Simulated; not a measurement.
# Zn8Se5S3: gaps at several levels of theory

Aim: the gap, band edges and levels at named points of Zn8Se5S3.

Program: an electronic-structure code. Level of theory: DFT PBEsol, scalar-relativistic, plane waves, PAW. These are calculated values, not measurements.

That is the level of the relaxation; later steps name their own.

## 1. The system as given

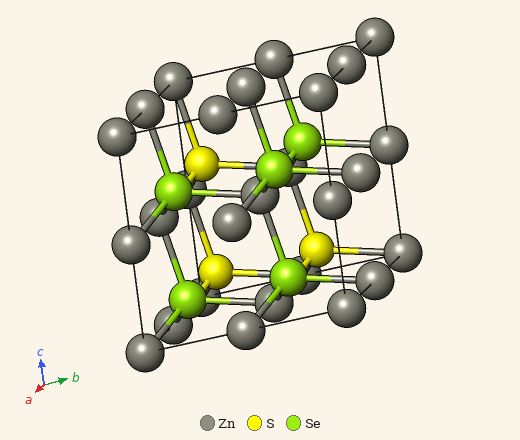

Start, viewed slightly off an axis; zinc grey, sulfur yellow, selenium green. Atoms on the faces are drawn again on the opposite ones.

Structure file:

```
CELL_PARAMETERS angstrom
-5.56875 0.00000 5.56875
-5.56875 -5.56875 0.00000
0.00000 -5.56875 5.56875
ATOMIC_POSITIONS crystal
Zn 0.00000 0.50000 0.00000
Zn 0.00000 0.00000 0.00000
Zn 0.00000 0.50000 0.50000
Zn 0.00000 0.00000 0.50000
Zn 0.50000 0.50000 0.00000
Zn 0.50000 0.00000 0.00000
Zn 0.50000 0.50000 0.50000
Zn 0.50000 0.00000 0.50000
S 0.12500 0.12500 0.12500
S 0.12500 0.62500 0.12500
S 0.12500 0.12500 0.62500
Se 0.12500 0.62500 0.62500
Se 0.62500 0.12500 0.12500
Se 0.62500 0.62500 0.12500
Se 0.62500 0.12500 0.62500
Se 0.62500 0.62500 0.62500
```

## 2. Probe: one point at the start

Contents of input.yaml:

```yaml
crystal:
  lattice:
    - [-5.56875, 0.0, 5.56875]
    - [-5.56875, -5.56875, 0.0]
    - [0.0, -5.56875, 5.56875]
  atoms:
    - { symbol: Zn, position: [0.0, 0.5, 0.0] }
    - { symbol: Zn, position: [0.0, 0.0, 0.0] }
    - { symbol: Zn, position: [0.0, 0.5, 0.5] }
    - { symbol: Zn, position: [0.0, 0.0, 0.5] }
    - { symbol: Zn, position: [0.5, 0.5, 0.0] }
    - { symbol: Zn, position: [0.5, 0.0, 0.0] }
    - { symbol: Zn, position: [0.5, 0.5, 0.5] }
    - { symbol: Zn, position: [0.5, 0.0, 0.5] }
    - { symbol: S, position: [0.125, 0.125, 0.125] }
    - { symbol: S, position: [0.125, 0.625, 0.125] }
    - { symbol: S, position: [0.125, 0.125, 0.625] }
    - { symbol: Se, position: [0.125, 0.625, 0.625] }
    - { symbol: Se, position: [0.625, 0.125, 0.125] }
    - { symbol: Se, position: [0.625, 0.625, 0.125] }
    - { symbol: Se, position: [0.625, 0.125, 0.625] }
    - { symbol: Se, position: [0.625, 0.625, 0.625] }
basis:
  ecutwfc: 420
kpoints:
  mp_grid: { grid: [4, 4, 4] }
hamiltonian:
  xc: pbesol
scf:
  occupations: { method: gaussian, width: 0.1 }
output:
  forces: true
  stress: true
  eigenvalues: true
```

Launch:

```console
$ dft run input.yaml --threads 4 --pin off --max-ram 10240MiB --backend cpu --events-out ev --progress --plain --runs-dir out
```

Standard output:

```text
Warning: RAYON_NUM_THREADS=4 ignored (pool sized by the plan → 4); use --threads N
Engine: dft, aarch64-unknown-linux-gnu
Pseudopotentials: kind: paw
Pseudopotential: Zn, paw, valence charge 12, recommended cutoff 420 eV (normal), Zn.paw
Pseudopotential: S, paw, valence charge 6, recommended cutoff 420 eV (normal), S.paw
Pseudopotential: Se, paw, valence charge 16, recommended cutoff 420 eV (normal), Se.paw
Functional definition: PBEsol
  exchange = pbesol_x
  correlation = pbesol_c
Crystal: 16 atoms, lattice volume = 345.385 Å³
Basis set: ecut = 420 eV, 6735 PW (Γ), exchange–correlation on 108×108×108 points (8 copies of the dense FFT grid, shifted against one another)
Bands: 117, of which v1, the nominal top of the filled ones, is band 97 counted from 1 (96 counted from 0)
Symmetry: 6 space group operations
Space group: R3m (ITA 160), of the structure as read, at distance tolerance 7.0e-5 Å
k-points: 13 of 64 (time reversal used)
Non-local potential: Zn, projectors of the file, l = 0: 2, l = 1: 2, l = 2: 3, l = 3: 1
Non-local potential: S, projectors of the file, l = 0: 2, l = 1: 2, l = 2: 2
Non-local potential: Se, projectors of the file, l = 0: 2, l = 1: 2, l = 2: 3, l = 3: 1
PAW form: soft (Blöchl's): semilocal exchange-correlation on the pseudo side does not see the compensation charge
PAW frozen core: Zn, regenerated for the run's functional, and the local potential with it (the file was generated under x = pbe(κ = 0.804, μ = 0.2195149727645171), c = pbe(β = 0.06672455060314922))
PAW frozen core: S, regenerated for the run's functional, and the local potential with it (the file was generated under x = pbe(κ = 0.804, μ = 0.2195149727645171), c = pbe(β = 0.06672455060314922))
PAW frozen core: Se, regenerated for the run's functional, and the local potential with it (the file was generated under x = pbe(κ = 0.804, μ = 0.2195149727645171), c = pbe(β = 0.06672455060314922))
PAW one-centre angular grid: Zn, 590 points (default); XC on 64 Gauss nodes
PAW one-centre angular grid: S, 110 points (default); XC on 64 Gauss nodes
PAW one-centre angular grid: Se, 590 points (default); XC on 64 Gauss nodes
Initial density: superposition of atomic densities (neutral atoms: chi_scale 0, normalization atom), corrected by the library's trained network
Initial wavefunctions: pseudopotential atomic-orbital guess
Functional: x = pbesol(κ = 0.804, μ = 0.12345679012345678), c = pbesol(β = 0.046)
SCF iter   1: F=—  HF=-56034.249965 eV  |F-HF|=—  |Δ(HF+E_count)|=         —  Δρ=4.66e-3  dr2=8.92e-2  ethr=1.77e-3  ⟨swp⟩=8.8  Hψ=7009  notcnv=0  defer=2
preconditioner: auto → Resta (q_TF=auto, 2.478 Å⁻¹)  ε∞=6.0  [insulator: Δε(μ)=1.408 eV  Ē_g=10.745 eV  σ=0.100 eV  W_gap=1.00  n_scr=88 (ndim 8)  ℏωp=24.0 eV  f_vac=0.085  D(μ)=0.00/eV (n_scr^D=0)  ε∞_Penn≈6.0]
SCF iter   2: F=—  HF=-56034.225396 eV  |F-HF|=—  |Δ(HF+E_count)|=   2.46e-2  Δρ=1.62e-3  dr2=1.76e-2  ethr=4.60e-5  ⟨swp⟩=2.0  Hψ=2557  notcnv=0  defer=2
SCF iter   3: F=—  HF=-56034.222213 eV  |F-HF|=—  |Δ(HF+E_count)|=   3.18e-3  Δρ=1.27e-3  dr2=4.46e-3  ethr=9.06e-6  ⟨swp⟩=2.0  Hψ=2233  notcnv=0
automatic band count: iteration 3 solves 113 bands in place of 117: the levels show a gap, and the empty bands left out lie too high to hold charge; the band table lists the bands solved (type scf.n_extra_bands for more)
SCF iter   4: F=—  HF=-56034.220946 eV  |F-HF|=—  |Δ(HF+E_count)|=   1.27e-3  Δρ=3.88e-4  dr2=6.58e-4  ethr=2.30e-6  ⟨swp⟩=2.0  Hψ=2147  notcnv=0
SCF iter   5: F=—  HF=-56034.221186 eV  |F-HF|=—  |Δ(HF+E_count)|=   2.40e-4  Δρ=1.14e-4  dr2=6.41e-5  ethr=3.39e-7  ⟨swp⟩=2.0  Hψ=2293  notcnv=0
SCF iter   6: F=—  HF=-56034.221188 eV  |F-HF|=—  |Δ(HF+E_count)|=   2.39e-6  Δρ=4.80e-5  dr2=7.35e-6  ethr=3.30e-8  ⟨swp⟩=2.0  Hψ=2618  notcnv=0
SCF iter   7: F=—  HF=-56034.221196 eV  |F-HF|=—  |Δ(HF+E_count)|=   7.36e-6  Δρ=3.32e-5  dr2=2.33e-6  ethr=3.79e-9  ⟨swp⟩=2.0  Hψ=2618  notcnv=0
SCF iter   8: F=—  HF=-56034.221195 eV  |F-HF|=—  |Δ(HF+E_count)|=   7.23e-7  Δρ=9.46e-6  dr2=2.24e-7  ethr=1.20e-9  ⟨swp⟩=2.0  Hψ=2189  notcnv=0
SCF iter   9: F=-56034.221195 eV  HF=-56034.221195 eV  |F-HF|=1.65e-8  |Δ(HF+E_count)|=   3.95e-7  Δρ=2.99e-6  dr2=2.50e-8  ethr=5.15e-11  ⟨swp⟩=9.5  Hψ=6631  notcnv=0
SCF 1 converged in 9 iterations: F = -56034.221195 eV  dr2 = 2.50e-8
SCF converged after 9 iterations
Free energy (F): -56034.221195 eV
Harris-Foulkes:  -56034.221195 eV  (|F-HF|=1.65e-8)
Internal energy: -56034.221195 eV  (E = F + TS)
E sigma→0 (E₀):  -56034.221195 eV
Fermi energy:    7.074430 eV
--- Per-component energies (eV) ---
  E_band       = -1931.202753
  E_kinetic    = 1963.587229
  E_local      = -29154.589865  (includes V_loc(G=0)·N_el)
  E_nonlocal   = 2045.744240
  E_hartree    = 13241.261439
  E_xc         = -1889.703756
  E_vxc        = -1171.856777  (∫ρ·V_xc dr)
  E_paw        = -25420.238365  (= ΣΔE_a)
  E_vpaw       = -2096.621492  (= ΣTr[D̂ρ^β])
  E_aug_tail   = -0.005804  (compensation charges beyond the density's cutoff)
  E_ewald      = -16831.883252
  E_core_change = 11.606939  (= ΣΔE_core)
  E_smearing   = -0.000000  (= −TS)
  E_closure    = 0.000000  (closes the sum)
  Σ components = -56034.221195   (vs F -56034.221195, Δ=0.00e0)
--- Forces (eV/Å), atoms counted from 1 ---
  atom   1  Zn    -0.00025877     0.00025877     0.67108810
  atom   2  Zn    -0.33561249     0.33561249     0.33561249
  atom   3  Zn    -0.00025877     0.67108810     0.00025877
  atom   4  Zn    -0.67108810     0.00025877     0.00025877
  atom   5  Zn     0.33553523    -0.33502767    -0.33502767
  atom   6  Zn     0.33502767    -0.33553523    -0.33502767
  atom   7  Zn     0.00026402    -0.00026402    -0.00026402
  atom   8  Zn     0.33502767    -0.33502767    -0.33553523
  atom   9  S     -0.01481812     0.00178636     0.01481812
  atom  10  S     -0.00178636     0.01481812     0.01481812
  atom  11  S     -0.01481812     0.01481812     0.00178636
  atom  12  Se    -0.02054873     0.02054873     0.02054873
  atom  13  Se     0.01674699    -0.01674699    -0.01674699
  atom  14  Se     0.01922982    -0.01922982     0.00187033
  atom  15  Se    -0.00187033    -0.01922982    -0.01922982
  atom  16  Se     0.01922982     0.00187033    -0.01922982
  max |Σ_I F_I| component: 1.44e-6 eV/Å
--- Stress (GPa, compression-positive) ---
       -1.162848       0.018912       0.018912
        0.018912      -1.162848      -0.018912
        0.018912      -0.018912      -1.162848
  P = ⅓ Tr σ = -1.1628 GPa (-11.628 kbar)
--- Band table (eV; the first three rows and the last of 13) ---
  k-point 0: bands = ["-40.5571", "-40.5563", "-40.5563", "-40.5552", "-40.5552", "-40.5543", "-40.5501", "-40.5501", "-40.5501", "-40.5501", "-40.5467", "-40.5466", "-40.5466", "-40.5461", "-40.5461", "-40.5459", "-40.5449", "-40.5447", "-40.5447", "-40.5407", "-40.5406", "-40.5406", "-40.5400", "-40.5400", "-40.5398", "-6.9787", "-6.2591", "-6.1413", "-6.1413", "-6.0599", "-5.7346", "-5.5334", "-5.5334", "-0.2001", "-0.2001", "-0.1840", "-0.1840", "-0.1830", "-0.1720", "-0.0899", "-0.0899", "-0.0722", "-0.0684", "-0.0523", "-0.0523", "-0.0287", "-0.0287", "0.1093", "0.1165", "0.1165", "0.1286", "0.1286", "0.1355", "0.2076", "0.2076", "0.2510", "0.2510", "0.2556", "0.2733", "0.2733", "0.2750", "0.2969", "0.2969", "0.3229", "0.3581", "0.3581", "0.4028", "0.4028", "0.4159", "0.4298", "0.4541", "0.4719", "0.4719", "0.9992", "1.0063", "1.0063", "1.0668", "1.6093", "1.6093", "1.6287", "4.1041", "4.1041", "4.1041", "4.1160", "4.1161", "4.1161", "5.4059", "5.4059", "5.4215", "5.4215", "5.4243", "5.5064", "5.5125", "5.5125", "6.3302", "6.3530", "6.3530", "7.7910", "9.0232", "9.0232", "9.0314", "9.1128", "9.2995", "9.2995", "9.3682", "9.9261", "9.9292", "9.9292", "12.2835", "12.2848", "12.2848", "12.8089", "12.8089"]
  k-point 1: bands = ["-40.5571", "-40.5563", "-40.5563", "-40.5552", "-40.5552", "-40.5543", "-40.5501", "-40.5501", "-40.5501", "-40.5501", "-40.5467", "-40.5466", "-40.5466", "-40.5461", "-40.5460", "-40.5459", "-40.5449", "-40.5447", "-40.5447", "-40.5407", "-40.5406", "-40.5406", "-40.5400", "-40.5400", "-40.5398", "-6.8759", "-6.3204", "-6.1741", "-6.1293", "-6.0700", "-5.7422", "-5.5829", "-5.5557", "-0.1957", "-0.1820", "-0.1691", "-0.1616", "-0.1568", "-0.1489", "-0.0925", "-0.0867", "-0.0679", "-0.0643", "-0.0432", "-0.0351", "-0.0243", "-0.0102", "0.0655", "0.0836", "0.0889", "0.1046", "0.1109", "0.1193", "0.1466", "0.1864", "0.1984", "0.2182", "0.2263", "0.2463", "0.2516", "0.2645", "0.2701", "0.2745", "0.2955", "0.3082", "0.3397", "0.3411", "0.3869", "0.3882", "0.4037", "0.4333", "0.4446", "0.4471", "1.2528", "1.2606", "1.3012", "1.7455", "1.7630", "1.7824", "1.8635", "3.8181", "3.8181", "3.8195", "4.2709", "4.2844", "4.2845", "4.7568", "4.7650", "4.8117", "5.0701", "5.1856", "5.2288", "5.2313", "5.5652", "5.5706", "6.1791", "6.1945", "8.7264", "9.1319", "9.6468", "9.6527", "9.7250", "9.8111", "9.8241", "9.8893", "10.5390", "10.5501", "10.5695", "12.1793", "12.2610", "12.2806", "12.3311", "12.5365"]
  k-point 2: bands = ["-40.5571", "-40.5563", "-40.5563", "-40.5552", "-40.5552", "-40.5543", "-40.5501", "-40.5501", "-40.5501", "-40.5501", "-40.5467", "-40.5466", "-40.5466", "-40.5461", "-40.5460", "-40.5459", "-40.5448", "-40.5448", "-40.5447", "-40.5407", "-40.5406", "-40.5406", "-40.5400", "-40.5399", "-40.5399", "-6.6540", "-6.5546", "-6.1181", "-6.1180", "-6.1164", "-5.7312", "-5.6471", "-5.5789", "-0.1745", "-0.1562", "-0.1560", "-0.1482", "-0.1206", "-0.1132", "-0.1113", "-0.1057", "-0.0819", "-0.0457", "-0.0395", "-0.0143", "0.0019", "0.0043", "0.0154", "0.0233", "0.0343", "0.0651", "0.1020", "0.1025", "0.1149", "0.1394", "0.1710", "0.1739", "0.2096", "0.2326", "0.2412", "0.2556", "0.2672", "0.2699", "0.2909", "0.2979", "0.3270", "0.3281", "0.3780", "0.3851", "0.3991", "0.4177", "0.4311", "0.4341", "1.6428", "1.6953", "1.7324", "1.7461", "1.7608", "1.8234", "3.3084", "3.3334", "3.8396", "3.8495", "3.8683", "3.8705", "3.8824", "3.8946", "4.6645", "4.7032", "4.7055", "4.7131", "4.7507", "4.7818", "5.8034", "5.8213", "5.8946", "5.8956", "9.2255", "9.2496", "10.1090", "10.1214", "10.1903", "10.2094", "10.2185", "10.2598", "11.7793", "11.7980", "11.9064", "12.0803", "12.1254", "12.1494", "12.8994", "12.8999"]
  k-point 12: bands = ["-40.5571", "-40.5563", "-40.5563", "-40.5552", "-40.5552", "-40.5543", "-40.5501", "-40.5501", "-40.5501", "-40.5501", "-40.5467", "-40.5466", "-40.5466", "-40.5461", "-40.5461", "-40.5459", "-40.5449", "-40.5447", "-40.5447", "-40.5407", "-40.5406", "-40.5406", "-40.5400", "-40.5400", "-40.5398", "-6.7386", "-6.4269", "-6.1178", "-6.1159", "-6.1159", "-5.8442", "-5.5794", "-5.5794", "-0.1736", "-0.1736", "-0.1705", "-0.1339", "-0.1339", "-0.1234", "-0.0999", "-0.0703", "-0.0703", "-0.0360", "-0.0360", "-0.0237", "-0.0176", "-0.0176", "-0.0159", "0.0752", "0.0752", "0.0854", "0.0995", "0.0995", "0.1145", "0.1390", "0.1601", "0.1601", "0.2031", "0.2031", "0.2373", "0.2373", "0.2466", "0.2881", "0.2881", "0.3125", "0.3413", "0.3413", "0.3777", "0.3777", "0.3809", "0.4308", "0.4320", "0.4320", "1.6447", "1.6579", "1.6579", "1.7842", "1.7842", "1.8716", "3.2834", "3.3589", "3.8462", "3.8627", "3.8627", "3.8718", "3.8718", "3.8954", "4.6445", "4.6988", "4.6988", "4.7598", "4.7598", "4.7684", "5.7316", "5.7316", "5.9798", "5.9798", "9.2068", "9.2791", "10.1197", "10.1197", "10.1506", "10.2109", "10.2109", "10.2910", "11.7867", "11.7867", "11.9223", "12.0919", "12.0919", "12.1124", "12.7822", "12.8773"]
```

Run time: 12 s. Hardware: 4 threads of Arm Neoverse V2, shared host; peak memory 1.2 GiB.

From the probe: pressure -1.2 GPa, largest force 0.67 eV/Å, gap on this mesh 1.44 eV. With stress or forces this large, a rough relaxation on a coarse mesh goes ahead of the careful one.

(Continued in part 2 of 4.)
